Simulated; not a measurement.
# CdSe (h-MgO (five-fold) type): Wannier runs under varied settings

Which of these Wannier inputs for CdSe (h-MgO (five-fold) type) end well? Each is run as it stands.

Method: plane waves, PAW; the settings change from run to run, as each input shows.

## (1) The starting structure

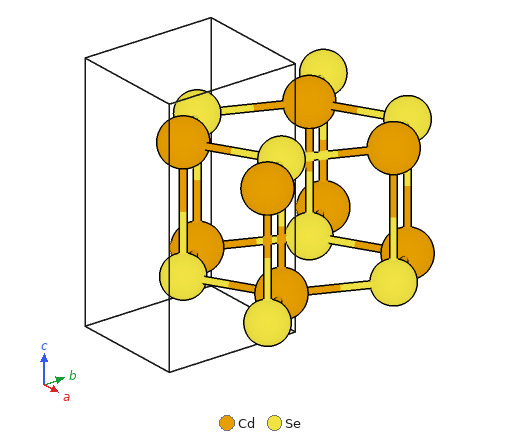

Start, viewed slightly off an axis; cadmium amber, selenium yellow. 2×2×1 cells are drawn.

Structure file:

```cif
data_structure
_symmetry_space_group_name_H-M 'P6_3/mmc'
_symmetry_Int_Tables_number 194
_cell_length_a 4.6022
_cell_length_b 4.6022
_cell_length_c 6.0016
_cell_angle_alpha 90.000
_cell_angle_beta 90.000
_cell_angle_gamma 120.000
_cell_volume 110.09
loop_
_atom_site_label
_atom_site_type_symbol
_atom_site_symmetry_multiplicity
_atom_site_Wyckoff_symbol
_atom_site_fract_x
_atom_site_fract_y
_atom_site_fract_z
_atom_site_occupancy
Cd1 Cd 2 c 0.33333 0.66667 0.25000 1
Se1 Se 2 d 0.66667 0.33333 0.25000 1
```

The cell was relaxed beforehand with r2SCAN; those runs aren't shown.

## (2) Try 1

Input file input.yaml:

```yaml
crystal:
  lattice:
    - [4.6022437331, 0.0, 0.0]
    - [-2.3011218665, 3.9856599873, 0.0]
    - [0.0, 0.0, 6.0016225191]
  atoms:
    - { symbol: Cd, position: [0.3333333333, 0.6666666667, 0.25] }
    - { symbol: Cd, position: [0.6666666667, 0.3333333333, 0.75] }
    - { symbol: Se, position: [0.6666666667, 0.3333333333, 0.25] }
    - { symbol: Se, position: [0.3333333333, 0.6666666667, 0.75] }
kpoints:
  mp_grid: { grid: [6, 6, 4] }
  band_path:
    path:
      - [[0.0, 0.0, 0.0], [0.5, 1.14026331278e-17, 0.0], [0.3333333333333, 0.3333333333333, 0.0], [0.0, 0.0, 0.0], [0.0, 0.0, 0.5], [0.5, 1.14026331278e-17, 0.5], [0.3333333333333, 0.3333333333333, 0.5], [0.0, 0.0, 0.5]]
      - [[0.5, 1.14026331278e-17, 0.5], [0.5, 1.14026331278e-17, 0.0]]
      - [[0.3333333333333, 0.3333333333333, 0.5], [0.3333333333333, 0.3333333333333, 0.0]]
    npoints: 10
hamiltonian:
  xc: pbe
scf:
  occupations: { method: fixed }
  n_extra_bands: 6
output:
  forces: false
  stress: false
  eigenvalues: true
  wannier:
    kmesh: [6, 6, 4]
    projections: [{ species: Si, l: p }]
    minimise: true
    write_hr: true
    conv_tol: 1.0e-08
    max_iter: 1000
    disentanglement: { window: [-2.1, 17.14], frozen_window: [1.9, 9.14] }
```

Launch:

```sh
$ dft run input.yaml --threads 4 --pin off --max-ram 3686MiB --backend cpu --events-out ev --progress --plain --runs-dir out
```

The program printed:

```text
Error: inconsistent input (output.wannier.projections[].species, crystal.atoms): output.wannier: Si is not a species of this cell
```

Wall time 0.04 s (4 threads of Arm Neoverse V2, shared host); peak memory 0.079 GiB.

**Diagnosis.** Refused before any calculation. The projections name an element that isn't in the cell. Fix: name an element of the cell.

## (3) Try 2

Edit input.yaml of step 2 so:

```diff
@@ -34,2 +34,2 @@
     max_iter: 1000
-    disentanglement: { window: [-2.1, 17.14], frozen_window: [1.9, 9.14] }
+    disentanglement: { window: [-18.1, 24.14], frozen_window: [0.4, 9.64] }
```

Launch:

```sh
$ dft run input.yaml --threads 4 --pin off --max-ram 3686MiB --backend cpu --events-out ev --progress --plain --runs-dir out
```

The program printed:

```text
Error: inconsistent input (output.wannier.projections[].species, crystal.atoms): output.wannier: Si is not a species of this cell
```

Wall time 0.04 s (4 threads of Arm Neoverse V2, shared host); peak memory 0.079 GiB.

What is wrong: Refused before any calculation. The projections name an element that isn't in the cell. Cure: name an element of the cell.

## (4) How the runs ended

| try | settings | ended | fault | time |
| --- | --- | --- | --- | --- |
| 1 | PBE, 0 functions, 6×6×4, window -2.1 to 17.14 eV, frozen 1.9 to 9.14 eV | refused | the projections name an element that isn't in the cell | 0.04 s |
| 2 | PBE, 0 functions, 6×6×4, window -18.1 to 24.14 eV, frozen 0.4 to 9.64 eV | refused | the projections name an element that isn't in the cell | 0.04 s |

2 refused. No run passed without a fault or warning, so no result is quoted.
